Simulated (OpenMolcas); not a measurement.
## C4H11As (SMILES CC(C)(C)[AsH2]): the HOMO–LUMO gap, rung by rung

The species is C4H11As (16 atoms), meant as a singlet with charge 0. SMILES: `CC(C)(C)[AsH2]`. Geometry: relaxed at PBE0-D4/def2-TZVP. This is one conformer, not always the lowest.

Each level gives the HOMO–LUMO gap (eV). The values are calculated.

| level | kind | program | value (eV) | CPU time |
| --- | --- | --- | --- | --- |
| SVWN5/6-31G* (spherical functions) | LDA | OpenMolcas | 5.55 | 59 s |
| revPBE/6-31G* (spherical functions) | GGA | OpenMolcas | 5.74 | 84 s |
| TPSS/6-31G* (spherical functions) | meta-GGA | OpenMolcas | 5.93 | 97 s |
| r2SCAN/6-31G* (spherical functions) | meta-GGA | OpenMolcas | 6.18 | 94 s |
| B3LYP/6-31G* (spherical functions) | global hybrid | OpenMolcas | 7.22 | 76 s |
| PBE0/6-31G* (spherical functions) | global hybrid | OpenMolcas | 7.64 | 78 s |
| B3LYP/6-31G* (Cartesian functions) | global hybrid | OpenMolcas | 7.21 | 80 s |
| B2PLYP/6-31G* (spherical functions) | double hybrid | OpenMolcas | 9.77 | 45 s |

All-electron rows without a relativistic Hamiltonian named are non-relativistic. The values span 5.55 to 9.77 eV. Orbital gaps aren't excitation energies, and those of double hybrids come from the SCF part alone; they tend to grow with the share of exact exchange. Times are those of the runs behind each value, whatever else they computed, on shared processors: orders of magnitude only.

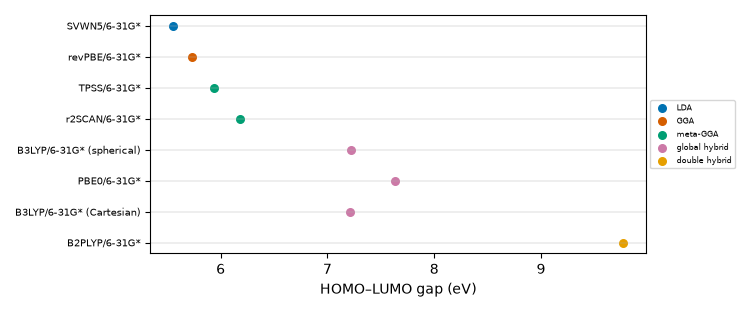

The values of the table, level by level.

Hardware used for the timed runs behind this: one thread of Intel Xeon 6975P-C (Granite Rapids). The hosts were shared with other jobs.
